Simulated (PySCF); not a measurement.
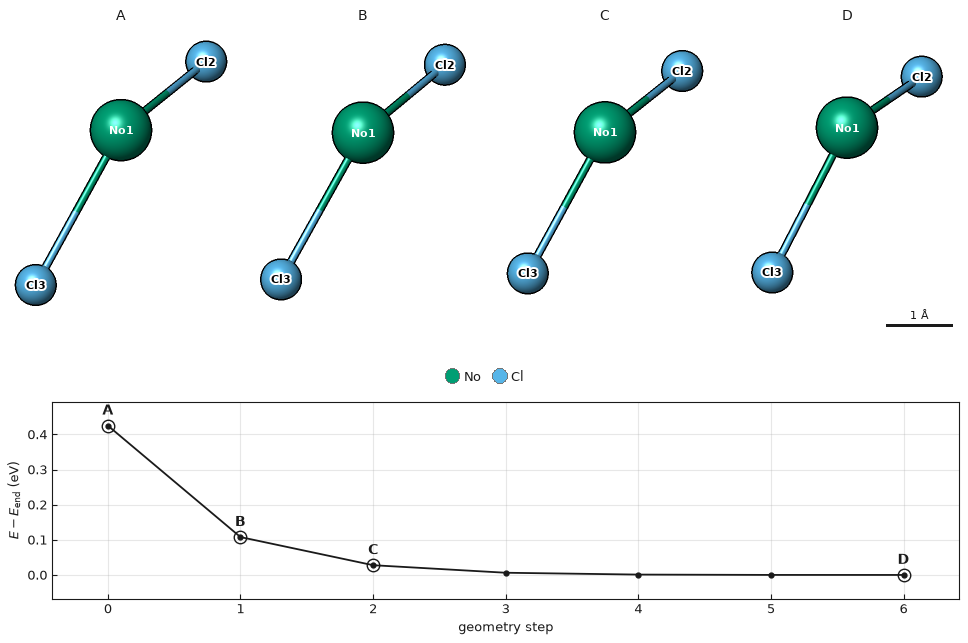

Frames of a relaxation of NoCl₂, marked on the history of the run. The picture is a ball-and-stick view, seen from a free direction.

Computed with RKS PBE0, No Stuttgart RSC 1997 with ECP60, Cl def2-SVP; non-relativistic Hamiltonian with scalar-relativistic core potentials; density fitting in PySCF 2.14.0.

Input file:
```
mol = gto.M(atom='''
No     0.00000     0.00000    -0.23723
Cl     2.49400    -0.00000     0.87887
Cl    -2.49400     0.00000     0.87887''',
    basis={'No': 'Stuttgart RSC 1997', 'Cl': 'def2-SVP'},
    ecp={'No': 'Stuttgart RSC 1997'},
    charge=0, spin=0)
mf = dft.RKS(mol, xc='PBE0')
mf.grids.atom_grid = (50, 194)  # f atoms: at least (60, 302), unpruned
mf = mf.density_fit()  # No AutoAux, Cl def2-universal-JKFIT
mf.conv_tol = 1e-08; mf.max_cycle = 55
mf.kernel(dm0)
# quasi-Newton relaxation in Cartesian coordinates to a largest gradient under 0.00045 Eh/bohr, steps kept in the point group
```

Command:
```bash
OMP_NUM_THREADS=2 python run.py
```

> Describe the path.

The largest moves after the best rigid fit, 0.31 Å, are those of Cl2 and Cl3. Largest moves by element: Cl 0.31 Å, No 0.07 Å. Some distances before and after: No1–Cl2 2.732 → 2.501 Å. Bond angles that change, for instance: Cl2–No1–Cl3 131.8° → 121.9°. After 6 geometry steps the energy has fallen by 0.425 eV. The largest force component goes from 1.5 to 0.00063 eV/Å. The run took 43 s on 2 threads of AMD EPYC 7R43 64-Core Processor (Zen 3) (shared host), peak memory 0.69 GiB. From step 0 to 1: Cl atoms move most (0.10 Å), energy −0.317 eV. From step 1 to 2: Cl atoms move most (0.14 Å), energy −0.080 eV. From step 2 to 6: No1 moves most (0.12 Å), energy −0.028 eV.

```json
{"step": "0", "E − E(0), eV": "0.0000", "largest force component, eV/Å": "1.4708"}
{"step": "1", "E − E(0), eV": "-0.3171", "largest force component, eV/Å": "0.7742"}
{"step": "2", "E − E(0), eV": "-0.3972", "largest force component, eV/Å": "0.4678"}
{"step": "3", "E − E(0), eV": "-0.4187", "largest force component, eV/Å": "0.0601"}
{"step": "4", "E − E(0), eV": "-0.4239", "largest force component, eV/Å": "0.0713"}
{"step": "5", "E − E(0), eV": "-0.4249", "largest force component, eV/Å": "0.0182"}
{"step": "6", "E − E(0), eV": "-0.4249", "largest force component, eV/Å": "0.0006"}
```
